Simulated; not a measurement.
# States across oligofuran with one unit, direct metal-carbon ends, between Au electrodes

The density of states of oligofuran with one unit, direct metal-carbon ends, between Au electrodes, layer by layer along the current (PBE). Dotted lines bound the molecule, the dashed one is the Fermi level; the scale's end colour stands for higher values too. Spin–orbit coupling is left out.

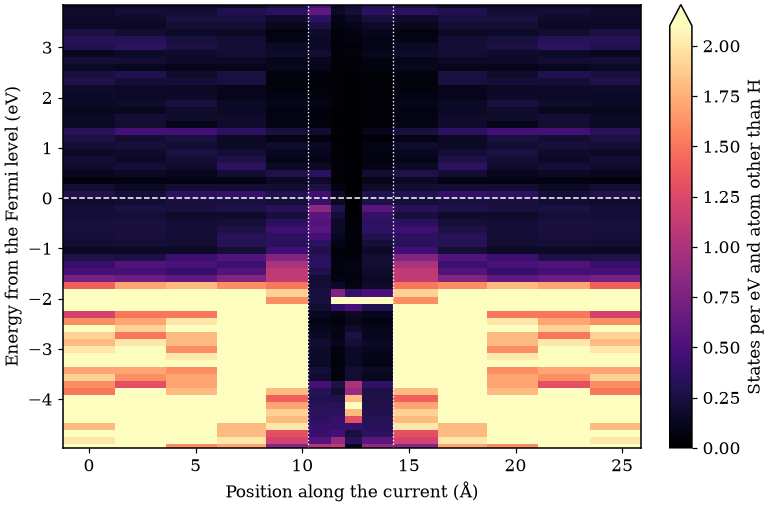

Within 0.15 eV of the Fermi level the electrodes' full layers have 0.21 to 0.32 states per eV and atom. In the molecule's layers it is 0.15 to 0.42 (C) and about 0.015 (O), counted for each atom other than hydrogen. How many electrons get through, the map alone doesn't tell. Semilocal functionals put a molecule's levels too close to the Fermi level, which as a rule makes such junctions conduct too well.

Unless a measurement is named, the values are calculated.

Measured cost: 3.6 min on 1 × NVIDIA GB200 (shared by up to 2 runs) with 16 threads of Arm Neoverse V2, shared host (SCF, transmission and DOS, PBE, H2Au74C4O, 81 atoms, k-mesh 4×4×1, cutoff 420 eV).
